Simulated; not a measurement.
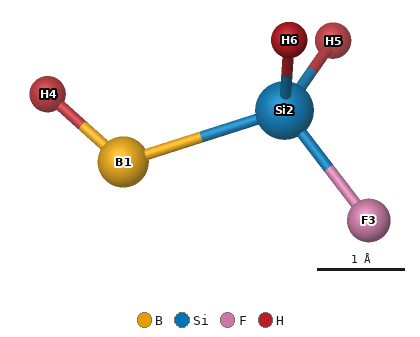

*The input geometry (ball-and-stick view, seen at a tilt; atoms are numbered from 1 in the order of the input).*

Bond lengths as drawn: B–H 1.20 Å, B–Si 2.00 Å, F–Si 1.61 Å and H–Si 1.49 Å.

**Geometry relaxation of BSiH$_{3}$F**

The run: geometry relaxation of BSiH$_{3}$F, multiplicity 2. Method and program: r2SCAN/def2-SVP, UKS.

Figures and captions count atoms from 1; the log counts them from 0 in places.

## Input file
```yaml
basis:
  gaussian:
    orbitals: def2-SVP
crystal:
  periodic: [false, false, false]
  atoms:
    - symbol: B
      position_ang: [0.628100, 0.188700, 0.495800]
    - symbol: Si
      position_ang: [-0.077200, -1.007600, -0.945000]
    - symbol: F
      position_ang: [-1.360800, -0.349200, -1.659700]
    - symbol: H
      position_ang: [1.608700, -0.084900, 1.121700]
    - symbol: H
      position_ang: [0.964000, -1.202600, -1.991900]
    - symbol: H
      position_ang: [-0.494200, -2.338100, -0.430900]
magnetization:
  spin_polarized: true
  initial_magnetization: 1
hamiltonian:
  xc: {name: r2SCAN}
relax: {}
```

Machine: 1 thread of Arm Neoverse V2, 24 GiB of memory available, shared host.

Command:
```bash
dft run job.yaml --threads 1 --pin off --max-ram 3480MiB --events-out events.jsonl --progress --plain --runs-dir runs
```

## Output
```
The last accepted step is kept in runs//last_step.txt (removed where the run ends without a failure and the disk answers)
Functional definition: r2SCAN
  name "r2SCAN"
  parameter k0 = 0.174
  parameter k1 = 0.065
  parameter a1 = 4.9479
  exchange = r2scan_x(k0 = k0, k1 = k1, a1 = a1)
  correlation = r2scan_c
672 factors; their error is unknown
mean field evaluation 1: about -11308.8527 eV, gradient 2.0e1 eV
mean field evaluation 2: about -11306.9647 eV, gradient 3.4e1 eV
mean field evaluation 4: about -11310.3380 eV, gradient 5.0e-1 eV
mean field evaluation 8: about -11310.2909 eV, gradient 8.5e-2 eV
mean field evaluation 16: about -11310.2910 eV, gradient 7.5e-5 eV
mean field -11310.29097957 eV, -415.6455271087 hartree, gradient 4.1e-5 eV, S^2 0.754574; 2 other end points of the search recorded, 0 dependent functions left out
the calculation of the forces begins
reference -11310.29098969 eV, -415.6455274807 hartree; 16, 15 occupied and 45, 46 virtual orbitals, 672 factors
relax step   1: F+E_penalty+E_count = -11310.29097957 eV  Δ(F+E_penalty+E_count) = +0.000e0 eV  max|allowed force component| = 6.828e-1 eV/Å  Δτ_max = 0.0000 Å  (42 SCF iters, accepted)
these checks for a lower state are left out or cut short: starts, cluster_reference, orbital_swaps, neighbouring_geometries, increment
672 factors; their error is unknown
mean field -11310.35924028 eV, -415.6480356433 hartree, gradient 2.3e-5 eV, S^2 0.755459; 0 other end points of the search recorded, 0 dependent functions left out
the calculation of the forces begins
reference -11310.35925036 eV, -415.6480360140 hartree; 16, 15 occupied and 45, 46 virtual orbitals, 672 factors
relax step   2: F+E_penalty+E_count = -11310.35924028 eV  Δ(F+E_penalty+E_count) = -6.826e-2 eV  max|allowed force component| = 4.504e-1 eV/Å  Δτ_max = 0.1110 Å  (36 SCF iters, accepted)
these checks for a lower state are left out or cut short: starts, cluster_reference, orbital_swaps, neighbouring_geometries, increment
672 factors; their error is unknown
mean field evaluation 32: about -11310.4066 eV, gradient 1.4e0 eV
mean field -11310.37448441 eV, -415.6485958549 hartree, gradient 2.0e-5 eV, S^2 0.755660; 0 other end points of the search recorded, 0 dependent functions left out
the calculation of the forces begins
reference -11310.37449452 eV, -415.6485962264 hartree; 16, 15 occupied and 45, 46 virtual orbitals, 672 factors
relax step   3: F+E_penalty+E_count = -11310.37448441 eV  Δ(F+E_penalty+E_count) = -1.524e-2 eV  max|allowed force component| = 2.166e-1 eV/Å  Δτ_max = 0.0509 Å  (38 SCF iters, accepted)
these checks for a lower state are left out or cut short: starts, cluster_reference, orbital_swaps, neighbouring_geometries, increment
672 factors; their error is unknown
mean field -11310.38261045 eV, -415.6488944813 hartree, gradient 2.6e-5 eV, S^2 0.755864; 0 other end points of the search recorded, 0 dependent functions left out
the calculation of the forces begins
reference -11310.38262064 eV, -415.6488948559 hartree; 16, 15 occupied and 45, 46 virtual orbitals, 672 factors
relax step   4: F+E_penalty+E_count = -11310.38261045 eV  Δ(F+E_penalty+E_count) = -8.126e-3 eV  max|allowed force component| = 1.160e-1 eV/Å  Δτ_max = 0.0676 Å  (40 SCF iters, accepted)
these checks for a lower state are left out or cut short: starts, cluster_reference, orbital_swaps, neighbouring_geometries, increment
672 factors; their error is unknown
mean field -11310.38174933 eV, -415.6488628357 hartree, gradient 2.6e-5 eV, S^2 0.756007; 0 other end points of the search recorded, 0 dependent functions left out
the calculation of the forces begins
reference -11310.38175956 eV, -415.6488632116 hartree; 16, 15 occupied and 45, 46 virtual orbitals, 672 factors
relax step   5: F+E_penalty+E_count = -11310.38174933 eV  Δ(F+E_penalty+E_count) = +8.611e-4 eV  max|allowed force component| = 5.951e-2 eV/Å  Δτ_max = 0.0415 Å  (40 SCF iters, rejected (line search))
these checks for a lower state are left out or cut short: starts, cluster_reference, orbital_swaps, neighbouring_geometries, increment
672 factors; their error is unknown
mean field evaluation 64: about -11310.3837 eV, gradient 2.6e-5 eV
mean field -11310.38368589 eV, -415.6489340031 hartree, gradient 2.6e-5 eV, S^2 0.755963; 0 other end points of the search recorded, 0 dependent functions left out
the calculation of the forces begins
reference -11310.38369611 eV, -415.6489343787 hartree; 16, 15 occupied and 45, 46 virtual orbitals, 672 factors
relax step   6: F+E_penalty+E_count = -11310.38368589 eV  Δ(F+E_penalty+E_count) = -1.075e-3 eV  max|allowed force component| = 2.315e-2 eV/Å  Δτ_max = 0.0205 Å  (41 SCF iters, accepted)
these checks for a lower state are left out or cut short: starts, cluster_reference, orbital_swaps, neighbouring_geometries, increment
672 factors; their error is unknown
mean field -11310.38374738 eV, -415.6489362627 hartree, gradient 2.9e-5 eV, S^2 0.755995; 0 other end points of the search recorded, 0 dependent functions left out
the calculation of the forces begins
reference -11310.38375760 eV, -415.6489366384 hartree; 16, 15 occupied and 45, 46 virtual orbitals, 672 factors
relax step   7: F+E_penalty+E_count = -11310.38374738 eV  Δ(F+E_penalty+E_count) = -6.149e-5 eV  max|allowed force component| = 3.900e-3 eV/Å  Δτ_max = 0.0043 Å  (36 SCF iters, accepted)
672 factors; their error is unknown
mean field evaluation 96: about -11310.2679 eV, gradient 1.0e0 eV
```

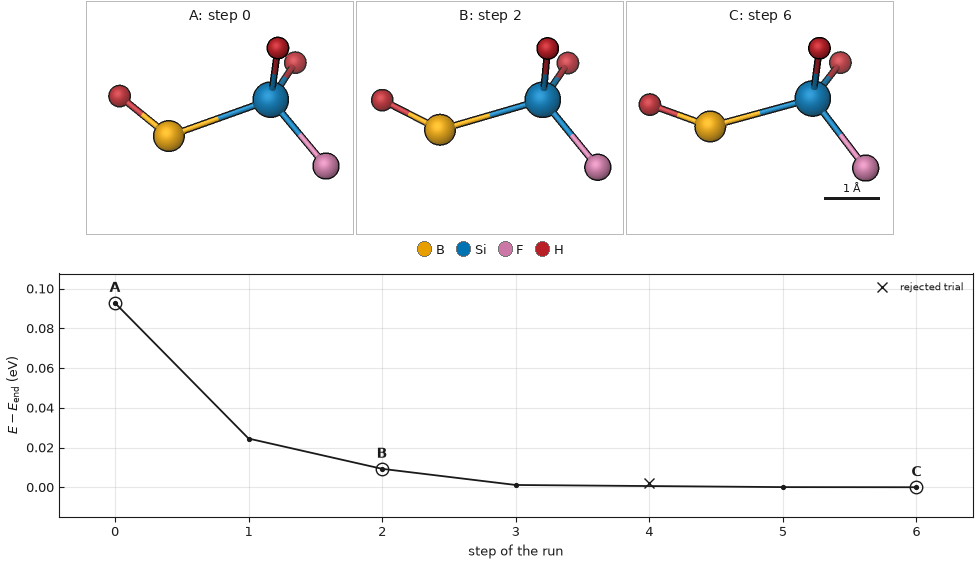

*Frames of the relaxation (ball-and-stick view, seen at a tilt) above the curves, on which the letters mark them (the first geometry is step 0 here and step 1 in the log).*

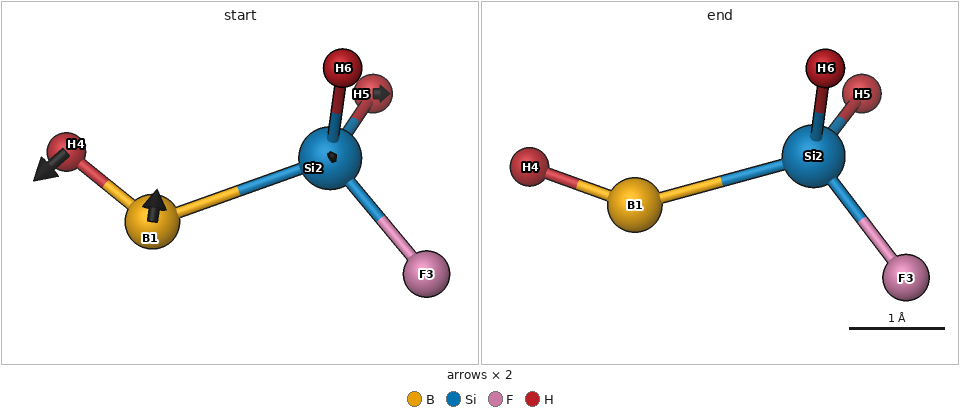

*Before (left) and after (right) the relaxation, at one scale (ball-and-stick view, seen at a tilt). The black arrows give the displacements, magnified 2 times.*

After 6 geometry steps the energy has fallen by 0.093 eV. Largest force component: 0.68 eV/Å at the start, 0.0039 eV/Å at the end. The line search rejected the trial step at point 4 (counted from 0) and went back. H4 moves most after the best rigid fit: 0.24 Å. Largest moves by element: H 0.24 Å, B 0.18 Å, Si 0.04 Å, F 0.04 Å. Among the contacts that change: B1–Si2 2.001 → 1.967 Å, Si2–F3 1.610 → 1.632 Å, Si2–H5 1.489 → 1.495 Å, B1–H4 1.195 → 1.200 Å. Among the angles that change: Si2–B1–H4 122.0° → 145.1°, B1–Si2–H6 112.6° → 109.8°. (Atoms are counted from 1 in the order of the input.)

```
mean field -11310.38374738 eV, -415.6489362627 hartree, gradient 2.9e-5 eV, S^2 0.755995; 4 other end points of the search recorded, 0 dependent functions left out
the calculation of the forces begins
reference -11310.38375760 eV, -415.6489366384 hartree; 16, 15 occupied and 45, 46 virtual orbitals, 672 factors
Total energy: -11310.38375760 eV, -415.6489366384 hartree
Atom 0 at     0.722229     0.038711     0.463485 Å, force     0.002483     0.000868     0.003457 eV/Å
Atom 1 at    -0.074935    -1.030380    -0.982047 Å, force    -0.001831    -0.001929    -0.003900 eV/Å
Atom 2 at    -1.381913    -0.317523    -1.650980 Å, force    -0.000364    -0.000003    -0.000660 eV/Å
Atom 3 at     1.599856     0.091111     1.279714 Å, force     0.000107     0.001068     0.000906 eV/Å
Atom 4 at     0.926764    -1.223928    -2.075039 Å, force    -0.001236    -0.000585     0.000568 eV/Å
Atom 5 at    -0.523400    -2.351692    -0.445133 Å, force     0.000840     0.000580    -0.000372 eV/Å
Dipole moment:     0.304015    -0.131167     0.180071 e Å
```

## Trajectory as extended XYZ (Å, eV, eV/Å), 7 frames, from step=1 to step=7
```
6
Properties=species:S:1:pos:R:3:forces:R:3 step=1 energy=-11310.29098
B     0.6281    0.1887    0.4958    0.0025  -0.5586  -0.3816
Si   -0.0772   -1.0076   -0.9450    0.2792   0.2213   0.3261
F    -1.3608   -0.3492   -1.6597   -0.6828   0.2446  -0.4423
H     1.6087   -0.0849    1.1217    0.2394   0.2235   0.3884
H     0.9640   -1.2026   -1.9919    0.1539   0.0070  -0.0538
H    -0.4942   -2.3381   -0.4309    0.0079  -0.1380   0.1632
6
Properties=species:S:1:pos:R:3:forces:R:3 step=2 energy=-11310.35924
B     0.6758    0.1194    0.4827    0.1413  -0.2837  -0.0874
Si   -0.1024   -1.0030   -0.9755    0.4504   0.0214   0.3934
F    -1.4013   -0.3600   -1.6994   -0.2630   0.1497  -0.1315
H     1.6395   -0.0262    1.2107   -0.2567   0.1162  -0.1178
H     0.9580   -1.1941   -2.0124   -0.0286   0.0091  -0.0546
H    -0.5010   -2.3299   -0.4161   -0.0435  -0.0127  -0.0021
6
Properties=species:S:1:pos:R:3:forces:R:3 step=3 energy=-11310.37448
B     0.6921    0.0914    0.4677    0.1657  -0.1333   0.0618
Si   -0.0908   -1.0126   -0.9795    0.2166  -0.0062   0.1765
F    -1.3974   -0.3443   -1.6810   -0.1050   0.0612  -0.0555
H     1.6231    0.0108    1.2416   -0.2120   0.0713  -0.1381
H     0.9490   -1.2031   -2.0392   -0.0449  -0.0024  -0.0165
H    -0.5074   -2.3359   -0.4196   -0.0205   0.0094  -0.0282
6
Properties=species:S:1:pos:R:3:forces:R:3 step=4 energy=-11310.38261
B     0.7100    0.0567    0.4667    0.1160  -0.0231   0.0825
Si   -0.0772   -1.0253   -0.9788   -0.0397  -0.0064  -0.0464
F    -1.3862   -0.3229   -1.6586    0.0458  -0.0187   0.0265
H     1.6096    0.0706    1.2702   -0.1115   0.0135  -0.0840
H     0.9317   -1.2224   -2.0665   -0.0135   0.0141   0.0158
H    -0.5192   -2.3505   -0.4431    0.0030   0.0206   0.0056
6
Properties=species:S:1:pos:R:3:forces:R:3 step=5 energy=-11310.38175 accepted=F
B     0.7407    0.0497    0.4427   -0.0595  -0.0148   0.0275
Si   -0.0733   -1.0286   -0.9858    0.0193   0.0383   0.0199
F    -1.3859   -0.3194   -1.6461   -0.0177   0.0002  -0.0062
H     1.5795    0.0769    1.2980    0.0547   0.0220  -0.0063
H     0.9197   -1.2267   -2.0818    0.0410  -0.0131  -0.0346
H    -0.5122   -2.3455   -0.4370   -0.0379  -0.0326  -0.0003
6
Properties=species:S:1:pos:R:3:forces:R:3 step=6 energy=-11310.38369
B     0.7202    0.0414    0.4631    0.0122  -0.0064   0.0058
Si   -0.0751   -1.0312   -0.9820   -0.0153   0.0232   0.0044
F    -1.3825   -0.3180   -1.6508    0.0124  -0.0102  -0.0005
H     1.6010    0.0879    1.2770   -0.0077   0.0030  -0.0030
H     0.9293   -1.2221   -2.0730   -0.0056  -0.0058  -0.0021
H    -0.5243   -2.3517   -0.4443    0.0039  -0.0038  -0.0045
6
Properties=species:S:1:pos:R:3:forces:R:3 step=7 energy=-11310.38375
B     0.7222    0.0387    0.4635    0.0025   0.0009   0.0035
Si   -0.0749   -1.0304   -0.9820   -0.0018  -0.0019  -0.0039
F    -1.3819   -0.3175   -1.6510   -0.0004   0.0000  -0.0007
H     1.5999    0.0911    1.2797    0.0001   0.0011   0.0009
H     0.9268   -1.2239   -2.0750   -0.0012  -0.0006   0.0006
H    -0.5234   -2.3517   -0.4451    0.0008   0.0006  -0.0004
```

## Results in brief

| quantity | value |
| --- | --- |
| outcome | converged |
| total energy | −415.648937 hartree |
| basis functions | 61 |
| largest force | 0.005 eV/Å |
| ⟨S²⟩ | 0.756 |
| SCF solution under orbital rotations | stable |
| dipole moment | 1.81 D |
| wall time | 36 s |
| peak memory | 0.18 GiB |
